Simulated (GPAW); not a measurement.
**2H-LaBr2 monolayer in an electric field**

How does 2H-LaBr2 monolayer screen a perpendicular field?

Program: GPAW 26.7.0. Level of theory: GPAW, PAW setups; layer in a repeated cell with vacuum, relaxation of atoms and in-plane cell, in the first sound run; inputs show where later runs differ. Results are calculated unless marked as measured.

## Step 1: The starting structure

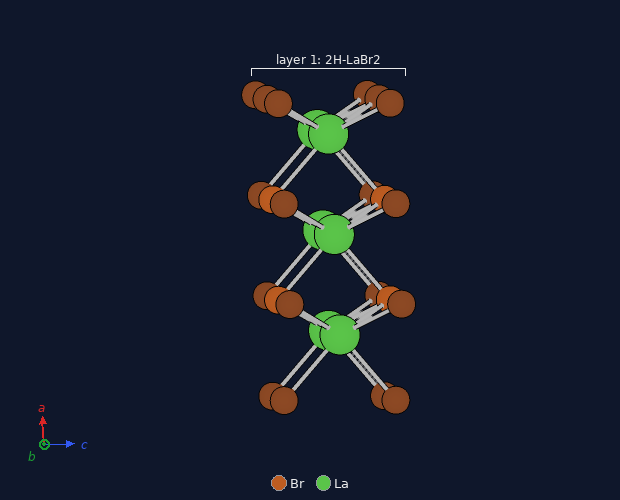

The starting structure, seen from the side, with the c axis across the page (bromine orange, lanthanum green). 2×1×1 cells are drawn. Some periodic images of atoms are drawn too.

The cell holds 3 atoms: 2 Br and 1 La. Cell: a = 4.191 Å, b = 4.191 Å, c = 22.147 Å, α = 90.0°, β = 90.0°, γ = 120.0°. Vacuum lies along c.

## Step 2: Relaxation

Forces are removed first; all later runs use this geometry.

run.py

```python
import json
import numpy as np
from ase import Atoms
from ase.filters import FrechetCellFilter
from ase.optimize import BFGS
from gpaw import GPAW, PW

slab = Atoms(
    ['Br', 'La', 'Br'],
    positions=[
        [-0.00000, 2.41975, 9.00000],
        [0.00000, 0.00000, 11.07330],
        [-0.00000, 2.41975, 13.14661]],
    cell=[[4.19113, 0.0, 0.0], [-2.09557, 3.62963, 0.0], [0.0, 0.0, 22.1466]],
    pbc=[True, True, True])

slab.calc = GPAW(mode=PW(600), xc='PBE', kpts={'size': (9, 9, 1), 'gamma': True},
                 occupations={'name': 'fermi-dirac', 'width': 0.05}, nbands='160%',
                 convergence={'density': 1e-05}, maxiter=200,
                 symmetry={'tolerance': 1e-3}, txt='slab.txt')
result = {}
# The in-plane cell is free; stress needs a cell that repeats along all three vectors
path = []
opt = BFGS(FrechetCellFilter(slab, mask=[1, 1, 0, 0, 0, 1]), maxstep=0.2)
opt.attach(lambda: path.append((slab.get_potential_energy(), slab.positions.tolist(), slab.get_forces().tolist())))
result['relaxed'] = bool(opt.run(fmax=0.02, steps=45))
result['path'] = path
result['cell'] = slab.cell.tolist()
print('in-plane lattice', slab.cell.cellpar().round(4)[[0, 1, 5]])
energy = slab.get_potential_energy()
fermi = slab.calc.get_fermi_level()
v = slab.calc.get_electrostatic_potential().mean((0, 1)) - fermi
n = slab.calc.get_pseudo_density().mean((0, 1))
L = slab.cell[2, 2]
z = np.arange(len(v)) * L / len(v)
low, high = slab.positions[:, 2].min(), slab.positions[:, 2].max()
below, above = np.interp([low - 6.8, high + 6.8], z, v)
slopes = [np.interp(x, z, np.gradient(v, z)) for x in (low - 6.8, high + 6.8)]
eps = np.array([[slab.calc.get_eigenvalues(k, s) for k in range(len(slab.calc.get_ibz_k_points()))]
                for s in range(slab.calc.get_number_of_spins())]) - fermi
top, bottom = eps[eps < 0].max(), eps[eps > 0].min()
dipole = slab.get_dipole_moment()[2]
print(f'energy {energy:.4f} eV, Fermi level {fermi:.4f} eV, dipole {dipole:.5f} e A')
print(f'potential 6.8 A off the faces, from the Fermi level: lower {below:.4f} eV, upper {above:.4f} eV')
print(f'slope of the potential there: lower {slopes[0]:.5f}, upper {slopes[1]:.5f} eV/A')
print(f'nearest levels on the mesh: {top:.4f} and {bottom:.4f} eV')
print('magnetic moment', round(slab.get_magnetic_moment(), 3))
result.update(energy=energy, fermi=fermi, dipole=dipole, below=below, above=above, slopes=slopes, edges=[top, bottom],
              z=z.tolist(), v=v.tolist(), n=n.tolist(), positions=slab.positions.tolist(),
              forces=slab.get_forces(apply_constraint=False).tolist(), moments=slab.get_magnetic_moments().tolist())
json.dump(result, open('result.json', 'w'))
```

On the command line:

```console
OMP_NUM_THREADS=1 OPENBLAS_NUM_THREADS=1 python run.py
```

The program printed:

```text
Step          Energy          fmax
BFGS:    0      -13.081938        0.759487
BFGS:    1      -13.106538        0.706757
BFGS:    2      -13.215944        0.310267
BFGS:    3      -13.223196        0.124130
BFGS:    4      -13.224083        0.118762
BFGS:    5      -13.227993        0.154349
BFGS:    6      -13.231775        0.135829
BFGS:    7      -13.234809        0.059317
BFGS:    8      -13.235425        0.015437
in-plane lattice [  4.1504   4.1504 120.    ]
energy -13.2127 eV, Fermi level -0.8968 eV, dipole 0.00002 e A
potential 6.8 A off the faces, from the Fermi level: lower 3.9869 eV, upper 3.9867 eV
slope of the potential there: lower 0.00005, upper 0.00004 eV/A
nearest levels on the mesh: -0.0149 and 0.0136 eV
magnetic moment 0.0
```

Wall time 4.7 min (1 thread of AMD EPYC 7B13 (Zen 3), shared host); peak memory 0.55 GiB.

This step gave:

- dipole along the normal: 1.91e-5 e·Å
- levels nearest the Fermi level on the mesh: -0.01494, 0.01364 eV from the Fermi level

Electrostatic potential energy of an electron (without an applied field's), less the Fermi level, planar mean against z:

| z (Å) | electrostatic potential energy of an electron (without an applied field's), less the Fermi level, planar mean (eV) |
| --- | --- |
| 0 | 3.99 |
| 2 | 3.99 |
| 4 | 3.99 |
| 6 | 3.99 |
| 8 | 3.07 |
| 10 | -3.22 |
| 12 | -3.88 |
| 14 | 2.52 |
| 16 | 3.98 |
| 18 | 3.99 |
| 20 | 3.99 |
| 22 | 3.99 |

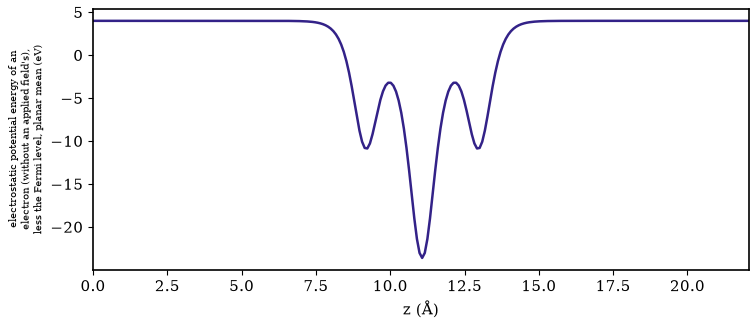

Electrostatic potential energy of an electron (without an applied field's), less the Fermi level, planar mean, plotted against z.

The pseudo valence density, planar mean oscillates, so the rows of the table below give means over windows of 1.23 Å about each position, cut where the curve ends. Its maxima inside the range that stand out by 2 % of the span (Å: e/Å³): 8.8: 0.271, 9.5: 0.299, 10.7: 0.408, 11.4: 0.408, 12.7: 0.299, 13.4: 0.271. Its minima: 9.1: 0.261, 10.0: 0.242, 11.1: 0.349, 12.1: 0.242, 13.0: 0.261.

Pseudo valence density, planar mean against z; means over each step:

| z (Å) | pseudo valence density, planar mean (e/Å³) |
| --- | --- |
| 5.54 | 3.6e-5 |
| 6.77 | 0.00180 |
| 8.00 | 0.0773 |
| 9.22 | 0.274 |
| 10.46 | 0.327 |
| 11.69 | 0.327 |
| 12.92 | 0.274 |
| 14.14 | 0.0785 |
| 15.38 | 0.00185 |
| 16.61 | 3.7e-5 |

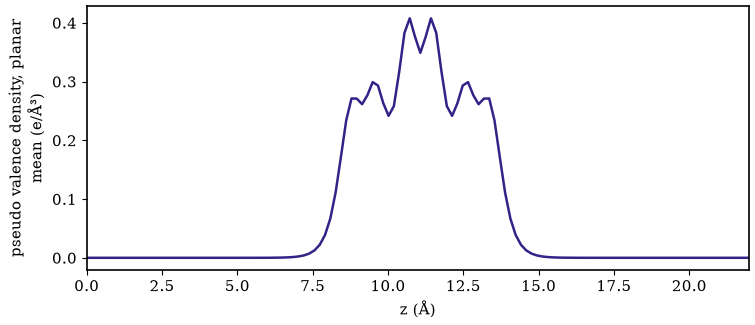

Pseudo valence density, planar mean against z.

The relaxation lowered the energy of the cell by 0.156 eV (energies extrapolated to zero smearing; the optimiser's log prints free energies). The largest force left on a free atom is 0.015 eV/Å.

## Step 3: The slab's potential

With the geometry fixed, the planar mean of the potential gives the vacuum level on each side.

This step: GPAW, PAW setups; slab in vacuum (GPAW 26.7.0).

The cell differs from the one that the last finished run ended in (c 22.147 → 21.805 Å).

Edit run.py of step 2 so:

```diff
@@ -3,4 +3,2 @@
 from ase import Atoms
-from ase.filters import FrechetCellFilter
-from ase.optimize import BFGS
 from gpaw import GPAW, PW
@@ -10,21 +8,14 @@
     positions=[
-        [-0.00000, 2.41975, 9.00000],
-        [0.00000, 0.00000, 11.07330],
-        [-0.00000, 2.41975, 13.14661]],
-    cell=[[4.19113, 0.0, 0.0], [-2.09557, 3.62963, 0.0], [0.0, 0.0, 22.1466]],
-    pbc=[True, True, True])
+        [-0.00000, 2.39625, 9.00000],
+        [0.00000, -0.00000, 10.90262],
+        [-0.00000, 2.39625, 12.80525]],
+    cell=[[4.15043, -0.0, 0.0], [-2.07522, 3.59438, 0.0], [0.0, 0.0, 21.8052]],
+    pbc=[True, True, False])
 
-slab.calc = GPAW(mode=PW(600), xc='PBE', kpts={'size': (9, 9, 1), 'gamma': True},
+slab.calc = GPAW(mode=PW(400), xc='PBE', kpts={'size': (9, 9, 1), 'gamma': True},
                  occupations={'name': 'fermi-dirac', 'width': 0.05}, nbands='160%',
                  convergence={'density': 1e-05}, maxiter=200,
+                 poissonsolver={'dipolelayer': 'xy'},
                  symmetry={'tolerance': 1e-3}, txt='slab.txt')
 result = {}
-# The in-plane cell is free; stress needs a cell that repeats along all three vectors
-path = []
-opt = BFGS(FrechetCellFilter(slab, mask=[1, 1, 0, 0, 0, 1]), maxstep=0.2)
-opt.attach(lambda: path.append((slab.get_potential_energy(), slab.positions.tolist(), slab.get_forces().tolist())))
-result['relaxed'] = bool(opt.run(fmax=0.02, steps=45))
-result['path'] = path
-result['cell'] = slab.cell.tolist()
-print('in-plane lattice', slab.cell.cellpar().round(4)[[0, 1, 5]])
 energy = slab.get_potential_energy()
```

The program printed:

```text
energy -13.2011 eV, Fermi level -0.8487 eV, dipole 0.00060 e A
potential 6.8 A off the faces, from the Fermi level: lower 3.9911 eV, upper 3.9831 eV
slope of the potential there: lower 0.00001, upper -0.00001 eV/A
nearest levels on the mesh: -0.0148 and 0.0137 eV
magnetic moment 0.0
```

Run time: 17 s. Hardware: 1 thread; peak memory 0.24 GiB.

This step gave:

```
dipole along the normal                    : 5.95e-4 e·Å
levels nearest the Fermi level on the mesh : -0.01485, 0.01374 eV from the Fermi level
upper work function                        : 3.983 eV
lower work function                        : 3.991 eV
```

Table of electrostatic potential energy of an electron (without an applied field's), less the Fermi level, planar mean by z:

| z (Å) | electrostatic potential energy of an electron (without an applied field's), less the Fermi level, planar mean (eV) |
| --- | --- |
| 0 | 3.99 |
| 2 | 3.99 |
| 4 | 3.99 |
| 6 | 3.99 |
| 8 | 2.41 |
| 10 | -4.08 |
| 12 | -3.24 |
| 14 | 3.13 |
| 16 | 3.98 |
| 18 | 3.98 |
| 20 | 3.98 |

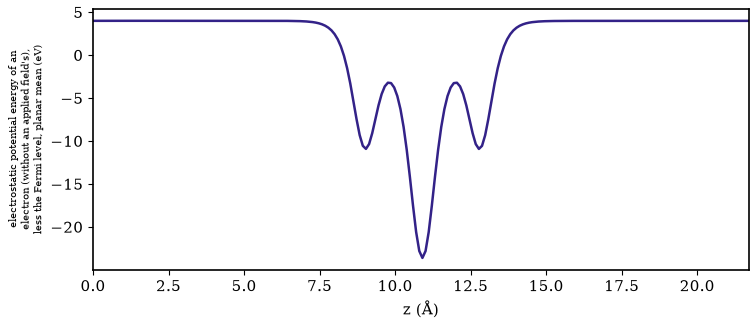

Electrostatic potential energy of an electron (without an applied field's), less the Fermi level, planar mean, plotted against z.

The pseudo valence density, planar mean oscillates, so the rows of the table below give means over windows of 1.25 Å about each position, cut where the curve ends. Its maxima inside the range that stand out by 2 % of the span (Å: e/Å³): 8.7: 0.275, 9.3: 0.300, 10.6: 0.404, 11.2: 0.404, 12.5: 0.300, 13.1: 0.275. Its minima: 8.9: 0.262, 10.0: 0.248, 11.0: 0.360, 11.8: 0.248, 12.9: 0.262.

Pseudo valence density, planar mean against z; means over each step:

| z (Å) | pseudo valence density, planar mean (e/Å³) |
| --- | --- |
| 4.38 | 1.7e-6 |
| 5.62 | 8.6e-5 |
| 6.88 | 0.00470 |
| 8.12 | 0.138 |
| 9.38 | 0.272 |
| 10.62 | 0.360 |
| 11.88 | 0.301 |
| 13.12 | 0.236 |
| 14.38 | 0.0273 |
| 15.62 | 5.1e-4 |
| 16.88 | 9.7e-6 |

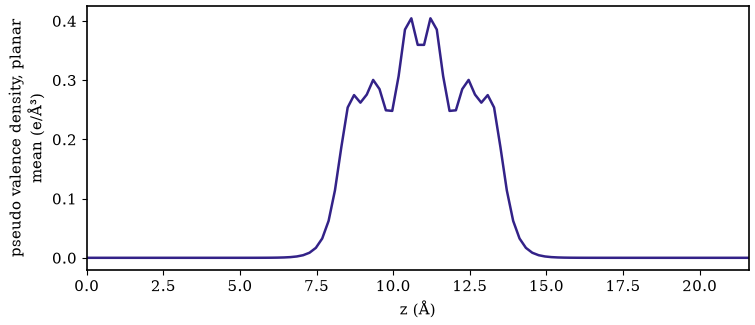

Pseudo valence density, planar mean, plotted against z.

The potential is flat to 8.6e-6 eV/Å where it is read, so the vacuum is wide enough.

## Step 4: In a field

A uniform field along the normal polarises the slab; the atoms stay fixed, so this is the electronic response alone.

Edit run.py of step 3 so:

```diff
@@ -4,2 +4,3 @@
 from gpaw import GPAW, PW
+from gpaw.external import ConstantElectricField
 
@@ -18,2 +19,3 @@
                  poissonsolver={'dipolelayer': 'xy'},
+                 external=ConstantElectricField(-0.2, [0, 0, 1]),
                  symmetry={'tolerance': 1e-3}, txt='slab.txt')
```

The program printed:

```text
energy -13.2095 eV, Fermi level -0.8503 eV, dipole -0.08484 e A
potential 6.8 A off the faces, from the Fermi level: lower 3.4746 eV, upper 4.5041 eV
slope of the potential there: lower -0.00011, upper -0.00012 eV/A
nearest levels on the mesh: -0.0148 and 0.0138 eV
magnetic moment 0.0
```

It took 68 s on 1 thread; peak memory 0.38 GiB.

This step gave:

| Item | Value |
| --- | --- |
| dipole along the normal | -0.08484 e·Å |
| levels nearest the Fermi level on the mesh | -0.01485, 0.01379 eV from the Fermi level |
| potential below the slab, the applied field's own ramp left out | 3.475 eV from the Fermi level |
| potential above the slab, the applied field's own ramp left out | 4.504 eV from the Fermi level |

Electrostatic potential energy of an electron (without an applied field's), less the Fermi level, planar mean against z:

| z (Å) | electrostatic potential energy of an electron (without an applied field's), less the Fermi level, planar mean (eV) |
| --- | --- |
| 0 | 3.99 |
| 1 | 3.47 |
| 2 | 3.47 |
| 3 | 3.47 |
| 4 | 3.47 |
| 5 | 3.47 |
| 6 | 3.47 |
| 7 | 3.42 |
| 8 | 1.94 |
| 9 | -11.1 |
| 10 | -4.24 |
| 11 | -22.8 |
| 12 | -3.05 |
| 13 | -8.59 |
| 14 | 3.62 |
| 15 | 4.47 |
| 16 | 4.50 |
| 17 | 4.50 |
| 18 | 4.50 |
| 19 | 4.50 |
| 20 | 4.50 |
| 21 | 4.50 |

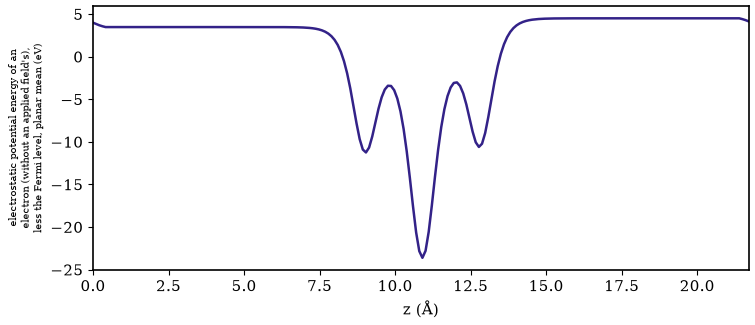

Electrostatic potential energy of an electron (without an applied field's), less the Fermi level, planar mean, plotted against z.

Force by atom:

| atom | x (eV/Å) | y (eV/Å) | z (eV/Å) | size |
| --- | --- | --- | --- | --- |
| Br1 | 0.0000 | 0.0000 | 0.0240 | 0.0240 |
| La2 | 0.0000 | 0.0000 | -0.0822 | 0.0822 |
| Br3 | 0.0000 | 0.0000 | 0.0578 | 0.0578 |

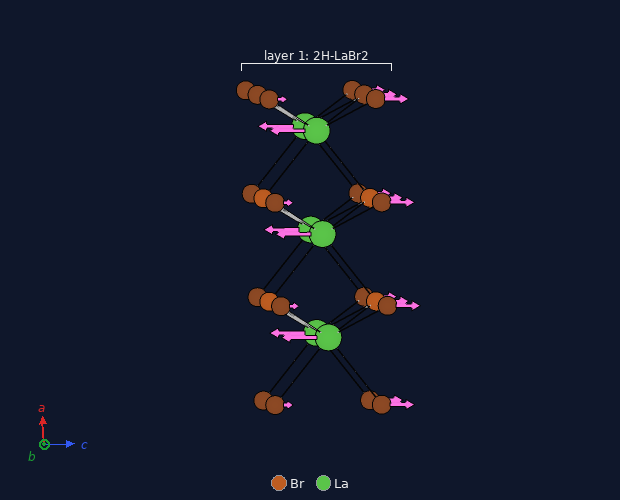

Force as arrows, the longest 0.0822 eV/Å. 2×1×1 cells are drawn. Some periodic images of atoms are drawn too.

The dipole is now -0.0848 e Å, against 6.0e-4 in the run without a field.

## Step 5: Field on

Edit run.py of step 4 so:

```diff
@@ -19,3 +19,3 @@
                  poissonsolver={'dipolelayer': 'xy'},
-                 external=ConstantElectricField(-0.2, [0, 0, 1]),
+                 external=ConstantElectricField(-0.1, [0, 0, 1]),
                  symmetry={'tolerance': 1e-3}, txt='slab.txt')
```

The program printed:

```text
energy -13.2032 eV, Fermi level -0.8491 eV, dipole -0.04241 e A
potential 6.8 A off the faces, from the Fermi level: lower 3.7303 eV, upper 4.2450 eV
slope of the potential there: lower -0.00005, upper -0.00007 eV/A
nearest levels on the mesh: -0.0148 and 0.0138 eV
magnetic moment 0.0
```

Elapsed: 61 s, on 1 thread; peak memory 0.38 GiB.

Numbers from this step:

```yaml
dipole_along_the_normal: -0.04241 e·Å
levels_nearest_the_fermi_level_on_the_mesh: -0.01485, 0.01375 eV from the Fermi level
potential_below_the_slab_the_applied_field_s_own_ramp_left_out: 3.730 eV from the Fermi level
potential_above_the_slab_the_applied_field_s_own_ramp_left_out: 4.245 eV from the Fermi level
```

The electrostatic potential energy of an electron (without an applied field's), less the Fermi level, planar mean by z:

| z (Å) | electrostatic potential energy of an electron (without an applied field's), less the Fermi level, planar mean (eV) |
| --- | --- |
| 0 | 3.99 |
| 1 | 3.73 |
| 2 | 3.73 |
| 3 | 3.73 |
| 4 | 3.73 |
| 5 | 3.73 |
| 6 | 3.73 |
| 7 | 3.67 |
| 8 | 2.18 |
| 9 | -11.0 |
| 10 | -4.16 |
| 11 | -22.9 |
| 12 | -3.14 |
| 13 | -8.78 |
| 14 | 3.38 |
| 15 | 4.21 |
| 16 | 4.24 |
| 17 | 4.24 |
| 18 | 4.24 |
| 19 | 4.24 |
| 20 | 4.24 |
| 21 | 4.24 |

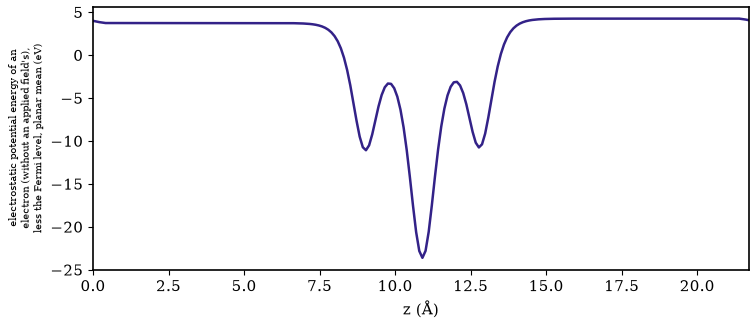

Electrostatic potential energy of an electron (without an applied field's), less the Fermi level, planar mean, plotted against z.

The dipole is now -0.0424 e Å, against 6.0e-4 in the run without a field.

## Step 6: Field on

Edit run.py of step 5 so:

```diff
@@ -19,3 +19,3 @@
                  poissonsolver={'dipolelayer': 'xy'},
-                 external=ConstantElectricField(-0.1, [0, 0, 1]),
+                 external=ConstantElectricField(-0.05, [0, 0, 1]),
                  symmetry={'tolerance': 1e-3}, txt='slab.txt')
```

The program printed:

```text
energy -13.2016 eV, Fermi level -0.8488 eV, dipole -0.02121 e A
potential 6.8 A off the faces, from the Fermi level: lower 3.8586 eV, upper 4.1160 eV
slope of the potential there: lower -0.00002, upper -0.00004 eV/A
nearest levels on the mesh: -0.0148 and 0.0137 eV
magnetic moment 0.0
```

It took 63 s on 1 thread; peak memory 0.38 GiB.

Table of electrostatic potential energy of an electron (without an applied field's), less the Fermi level, planar mean by z:

| z (Å) | electrostatic potential energy of an electron (without an applied field's), less the Fermi level, planar mean (eV) |
| --- | --- |
| 0 | 3.99 |
| 1 | 3.86 |
| 2 | 3.86 |
| 3 | 3.86 |
| 4 | 3.86 |
| 5 | 3.86 |
| 6 | 3.86 |
| 7 | 3.80 |
| 8 | 2.29 |
| 9 | -10.9 |
| 10 | -4.12 |
| 11 | -22.9 |
| 12 | -3.19 |
| 13 | -8.87 |
| 14 | 3.26 |
| 15 | 4.08 |
| 16 | 4.11 |
| 17 | 4.12 |
| 18 | 4.12 |
| 19 | 4.12 |
| 20 | 4.12 |
| 21 | 4.12 |

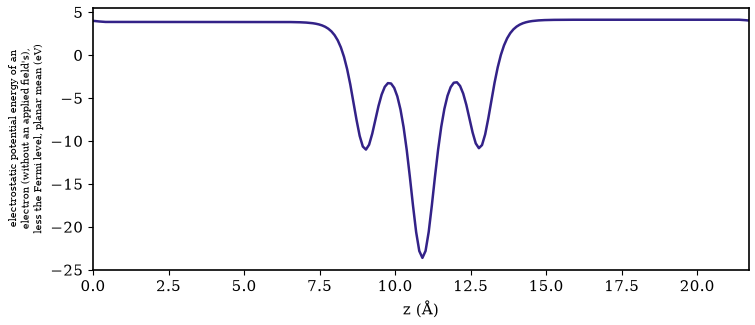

Electrostatic potential energy of an electron (without an applied field's), less the Fermi level, planar mean, plotted against z.

## Step 7: Field on

Edit run.py of step 6 so:

```diff
@@ -19,3 +19,3 @@
                  poissonsolver={'dipolelayer': 'xy'},
-                 external=ConstantElectricField(-0.05, [0, 0, 1]),
+                 external=ConstantElectricField(0.05, [0, 0, 1]),
                  symmetry={'tolerance': 1e-3}, txt='slab.txt')
```

The program printed:

```text
energy -13.2016 eV, Fermi level -0.8488 eV, dipole 0.02120 e A
potential 6.8 A off the faces, from the Fermi level: lower 4.1160 eV, upper 3.8586 eV
slope of the potential there: lower 0.00004, upper 0.00002 eV/A
nearest levels on the mesh: -0.0148 and 0.0137 eV
magnetic moment 0.0
```

Elapsed: 68 s, on 1 thread; peak memory 0.38 GiB.

The electrostatic potential energy of an electron (without an applied field's), less the Fermi level, planar mean by z:

| z (Å) | electrostatic potential energy of an electron (without an applied field's), less the Fermi level, planar mean (eV) |
| --- | --- |
| 0 | 3.99 |
| 1 | 4.12 |
| 2 | 4.12 |
| 3 | 4.12 |
| 4 | 4.12 |
| 5 | 4.12 |
| 6 | 4.11 |
| 7 | 4.05 |
| 8 | 2.53 |
| 9 | -10.7 |
| 10 | -4.05 |
| 11 | -22.9 |
| 12 | -3.29 |
| 13 | -9.05 |
| 14 | 3.02 |
| 15 | 3.82 |
| 16 | 3.86 |
| 17 | 3.86 |
| 18 | 3.86 |
| 19 | 3.86 |
| 20 | 3.86 |
| 21 | 3.86 |

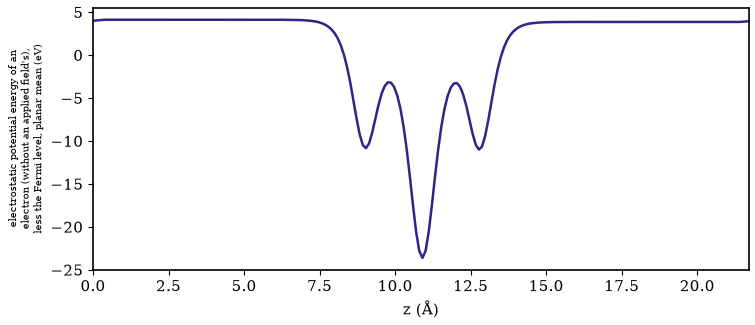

Electrostatic potential energy of an electron (without an applied field's), less the Fermi level, planar mean against z.

(Part 1 of 2 ends here.)

[Logs are printed without paths, hosts, clocks, repeated set-up lines and the standing remarks that a program may print on its own settings, such as how far it seeks lower states.]

[Hosts, paths, dates, database ids (printed as entryN), source tags and the programs' standing remarks are cut or masked in the printed files.]
